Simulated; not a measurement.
# Single-point calculation of BaIr2P2

- system: BaIr2P2 (I4/mmm, 5 atoms in the cell)
- method: DFT PBEsol, scalar-relativistic, plane waves, PAW, no spin polarisation

The structure was built on a prototype by a generator; it need not be a known phase. It belongs to a series of runs on one base structure; here: bulk in the cell of the (0 0 1) plane.

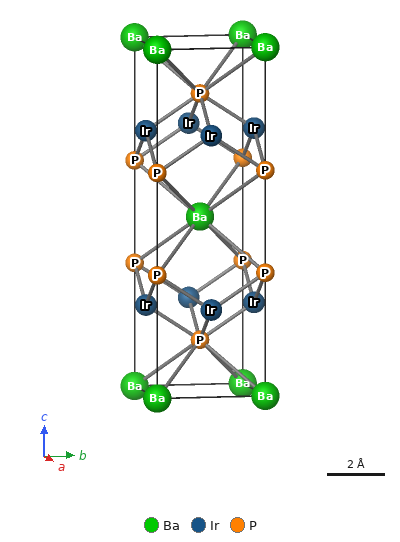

**Figure 1.** The input geometry (ball-and-stick view of the cell 2 times as large as that of the calculation, set on its symmetry axes, seen slightly off an axis).

### Key numbers

```json
{"quantity": "outcome", "value": "converged"}
{"quantity": "space group (tolerance 0.01 Å)", "value": "I4/mmm (139)"}
{"quantity": "electrons treated", "value": "54"}
{"quantity": "free energy", "value": "−30945.2549 eV"}
{"quantity": "Fermi energy", "value": "14.856 eV"}
{"quantity": "gap on the k-point mesh", "value": "none (metallic)"}
{"quantity": "pressure", "value": "0.01 GPa"}
{"quantity": "largest force (length of the vector)", "value": "0.002 eV/Å"}
{"quantity": "hardware", "value": "2 threads of Arm Neoverse V2, 24 GiB of memory available, shared host"}
{"quantity": "wall time", "value": "11 s (CPU time 22 s)"}
{"quantity": "peak memory", "value": "0.57 GiB"}
```

### Notes

Warnings of the run: the k-point mesh lowers the symmetry that the run can use. Spin–orbit coupling is left out, which matters for Ir.

### Input file
```yaml
crystal:
  lattice:
    - [3.9362917033, 0.0, 0.0]
    - [0.0, 3.9362917033, 0.0]
    - [1.9681458517, -1.9681458517, 6.2578964]
  atoms:
    - { symbol: Ba, position: [0.0, 0.0, 0.0] }
    - { symbol: Ir, position: [0.25, 0.25, 0.5] }
    - { symbol: Ir, position: [0.75, 0.75, 0.5] }
    - { symbol: P, position: [0.6469399388, 0.3530600612, 0.7061201224] }
    - { symbol: P, position: [0.3530600612, 0.6469399388, 0.2938798776] }
basis:
  ecutwfc: 420
kpoints:
  mp_grid: { grid: [9, 9, 6] }
hamiltonian:
  xc: pbesol
scf:
  occupations: { method: gaussian, width: 0.1 }
output:
  forces: true
  stress: true
  eigenvalues: true
```

Launch command:
```bash
dft run input.yaml --threads 2 --pin off --max-ram 5632MiB --backend cpu --events-out ev --progress --plain --runs-dir out
```

### The program's output
```
Warning: crystal.symmetry: narrowed to the stabiliser of the k-point mesh — unitary ops 16 → 4; excluded 12 operations that carry a point of the 9×9×6 mesh (shift [0, 0, 0]) off the mesh (the run samples exactly the mesh kpoints.mp_grid names, as under crystal.symmetry.detect: false, and its converged state has the mesh's symmetry, not the crystal's; ε∞, the Born charges and the force constants of a linear response (`dielectric:` by the response, `phonons.method: dfpt`) are averaged over those of the crystal's operations that the state keeps within a tolerance, where `mesh_tensors`, `unaveraged_element` or `gamma_mean_max_change_ev_ang2` stands beside them; a row that `dielectric.field_direction` solves alone is averaged likewise, with nothing beside; a Γ-centred mesh of equal divisions is mapped onto itself by every operation and keeps the whole group, as does a half-shifted one under kpoints.further_shifts: images)
Engine: dft, aarch64-unknown-linux-gnu
Pseudopotentials: kind: paw
Pseudopotential: Ba, paw, valence charge 10, recommended cutoff 420 eV (normal), Ba.paw
Pseudopotential: Ir, paw, valence charge 17, recommended cutoff 420 eV (normal), Ir.paw
Pseudopotential: P, paw, valence charge 5, recommended cutoff 420 eV (normal), P.paw
Functional definition: PBEsol
  exchange = pbesol_x
  correlation = pbesol_c
Crystal: 5 atoms, lattice volume = 96.962 Å³
Basis set: ecut = 420 eV, 1897 PW (Γ), exchange–correlation on 54×54×96 points (8 copies of the dense FFT grid, shifted against one another)
Bands: 33, of which v1, the nominal top of the filled ones, is band 27 counted from 1 (26 counted from 0)
Symmetry: 4 space group operations
k-points: 140 of 486
Non-local potential: Ba, projectors of the file, l = 0: 3, l = 1: 2, l = 2: 2, l = 3: 2
Non-local potential: Ir, projectors of the file, l = 0: 3, l = 1: 2, l = 2: 2, l = 3: 1
Non-local potential: P, projectors of the file, l = 0: 2, l = 1: 2, l = 2: 2
PAW form: soft (Blöchl's): semilocal exchange-correlation on the pseudo side does not see the compensation charge
PAW frozen core: Ba, regenerated for the run's functional, and the local potential with it (the file was generated under x = pbe(κ = 0.804, μ = 0.2195149727645171), c = pbe(β = 0.06672455060314922))
PAW frozen core: Ir, regenerated for the run's functional, and the local potential with it (the file was generated under x = pbe(κ = 0.804, μ = 0.2195149727645171), c = pbe(β = 0.06672455060314922))
PAW frozen core: P, regenerated for the run's functional, and the local potential with it (the file was generated under x = pbe(κ = 0.804, μ = 0.2195149727645171), c = pbe(β = 0.06672455060314922))
PAW one-centre angular grid: Ba, 194 points (default); XC on 64 Gauss nodes
PAW one-centre angular grid: Ir, 590 points (default); XC on 64 Gauss nodes
PAW one-centre angular grid: P, 110 points (default); XC on 64 Gauss nodes
Initial density: superposition of atomic densities (neutral atoms: chi_scale 0, normalization atom), corrected by the library's trained network
Initial wavefunctions: pseudopotential atomic-orbital guess
Functional: x = pbesol(κ = 0.804, μ = 0.12345679012345678), c = pbesol(β = 0.046)
SCF iter   1: F=—  HF=-30945.256892 eV  |F-HF|=—  |Δ(HF+E_count)|=         —  Δρ=3.32e-3  dr2=9.21e-3  ethr=1.77e-3  ⟨swp⟩=7.5  Hψ=21783  notcnv=0
preconditioner: auto → Kerker (q_TF=auto, 2.475 Å⁻¹)  [metal: Δε(μ)=0.009 eV  Ē_g=8.771 eV  σ=0.100 eV  W_gap=0.05  n_scr=32 (ndim 8)  ℏωp=22.6 eV  f_vac=0.000  D(μ)=2.20/eV (n_scr^D=12)]
SCF iter   2: F=—  HF=-30945.255572 eV  |F-HF|=—  |Δ(HF+E_count)|=   1.32e-3  Δρ=1.96e-3  dr2=3.40e-3  ethr=1.71e-5  ⟨swp⟩=2.1  Hψ=9418  notcnv=0
SCF iter   3: F=—  HF=-30945.254971 eV  |F-HF|=—  |Δ(HF+E_count)|=   6.00e-4  Δρ=3.79e-4  dr2=1.74e-4  ethr=6.29e-6  ⟨swp⟩=2.0  Hψ=6541  notcnv=0
SCF iter   4: F=—  HF=-30945.254945 eV  |F-HF|=—  |Δ(HF+E_count)|=   2.59e-5  Δρ=1.63e-4  dr2=2.41e-5  ethr=3.22e-7  ⟨swp⟩=2.1  Hψ=8166  notcnv=0
SCF iter   5: F=—  HF=-30945.254950 eV  |F-HF|=—  |Δ(HF+E_count)|=   4.59e-6  Δρ=2.86e-5  dr2=1.18e-6  ethr=4.46e-8  ⟨swp⟩=2.2  Hψ=7077  notcnv=0
SCF iter   6: F=—  HF=-30945.254950 eV  |F-HF|=—  |Δ(HF+E_count)|=   3.09e-8  Δρ=8.63e-6  dr2=1.12e-7  ethr=2.18e-9  ⟨swp⟩=2.1  Hψ=7875  notcnv=0
SCF iter   7: F=-30945.254950 eV  HF=-30945.254950 eV  |F-HF|=2.00e-9  |Δ(HF+E_count)|=   1.09e-8  Δρ=1.77e-6  dr2=5.01e-9  ethr=1.85e-10  ⟨swp⟩=9.7  Hψ=21871  notcnv=0
SCF 1 converged in 7 iterations: F = -30945.254950 eV  dr2 = 5.01e-9
  greatest PAW one-centre occupation: 1.000 electrons in one spin orbital (limit 2), on the Ir atom at site 2 (counted from 0), in its partial waves of l = 0
```

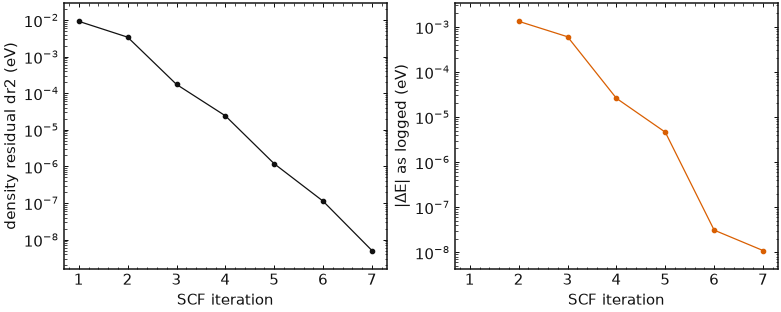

**Figure 2.** Convergence of the self-consistent field: density residual dr2 and size of the energy change against the SCF iteration. The residual falls at every step.

```
SCF converged after 7 iterations
Free energy (F): -30945.254950 eV
Harris-Foulkes:  -30945.254950 eV  (|F-HF|=2.00e-9)
Internal energy: -30945.244019 eV  (E = F + TS)
E sigma→0 (E₀):  -30945.249484 eV
Entropy (-TS):   -0.010931 eV (-2.186 meV/atom)
Fermi energy:    14.856165 eV
--- Per-component energies (eV) ---
  E_band       = -458.156414
  E_kinetic    = 1567.157023
  E_local      = -5435.361622  (includes V_loc(G=0)·N_el)
  E_nonlocal   = 276.883953
  E_hartree    = 2259.167603
  E_xc         = -826.482364
  E_vxc        = -862.535099  (∫ρ·V_xc dr)
  E_paw        = -24427.075448  (= ΣΔE_a)
  E_vpaw       = -522.636210  (= ΣTr[D̂ρ^β])
  E_aug_tail   = 0.000126  (compensation charges beyond the density's cutoff)
  E_ewald      = -4360.307484
  E_core_change = 0.774195  (= ΣΔE_core)
  E_smearing   = -0.010931  (= −TS)
  E_closure    = 0.000000  (closes the sum)
  Σ components = -30945.254950   (vs F -30945.254950, Δ=0.00e0)
--- Forces (eV/Å), atoms counted from 1 ---
  atom   1  Ba     0.00000000     0.00000000     0.00000000
  atom   2  Ir     0.00068939     0.00068939     0.00000000
  atom   3  Ir    -0.00068939    -0.00068939     0.00000000
  atom   4  P      0.00068728    -0.00068728    -0.00220601
  atom   5  P     -0.00068728     0.00068728     0.00220601
  max |Σ_I F_I| component: 1.08e-19 eV/Å
--- Stress (GPa, compression-positive) ---
       -0.019429      -0.018562       0.022636
       -0.018562      -0.019429      -0.022636
        0.022636      -0.022636       0.061201
  P = ⅓ Tr σ = 0.0074 GPa (0.074 kbar)
--- Band table (eV; the first three rows and the last of 140) ---
  k-point 0: bands = ["-78.0020", "-77.9698", "-35.1403", "-35.1398", "-34.8353", "-34.8349", "-34.7669", "-34.6957", "-13.1080", "1.1810", "1.2229", "1.9225", "1.9227", "3.2288", "7.6684", "8.4680", "8.4684", "8.5439", "8.9176", "10.5789", "10.5789", "11.9993", "12.2864", "13.6132", "13.8573", "13.8574", "14.9190", "15.5473", "16.4870", "16.6481", "17.3581", "17.3584", "18.7461"]
  k-point 1: bands = ["-78.0020", "-77.9698", "-35.1403", "-35.1398", "-34.8353", "-34.8349", "-34.7669", "-34.6957", "-13.1076", "0.7935", "1.6962", "1.9249", "1.9251", "3.1655", "7.7026", "8.4314", "8.4318", "8.5442", "8.8094", "10.5998", "10.5999", "11.9235", "12.4259", "13.6214", "13.9420", "13.9421", "15.1504", "15.5472", "15.7278", "17.1065", "17.3626", "17.3629", "19.1006"]
  k-point 2: bands = ["-78.0020", "-77.9698", "-35.1403", "-35.1398", "-34.8353", "-34.8349", "-34.7669", "-34.6957", "-13.1068", "0.5270", "1.9298", "1.9300", "2.1991", "2.9775", "7.7615", "8.3616", "8.3620", "8.5449", "8.6104", "10.6377", "10.6377", "11.7916", "12.8407", "13.6318", "14.1269", "14.1270", "14.6440", "15.5472", "15.6779", "17.3318", "17.3322", "17.9447", "18.8321"]
  k-point 139: bands = ["-77.9864", "-77.9854", "-35.1804", "-35.1709", "-34.8146", "-34.8057", "-34.7314", "-34.7292", "-12.9701", "1.1901", "1.1953", "1.7384", "3.1109", "3.2092", "6.8410", "7.0650", "9.7660", "9.8228", "10.3106", "10.3707", "10.7376", "10.7505", "11.0984", "12.3273", "12.3493", "12.8591", "13.1569", "13.3437", "15.7347", "15.8235", "18.8268", "19.2106", "19.4886"]
```
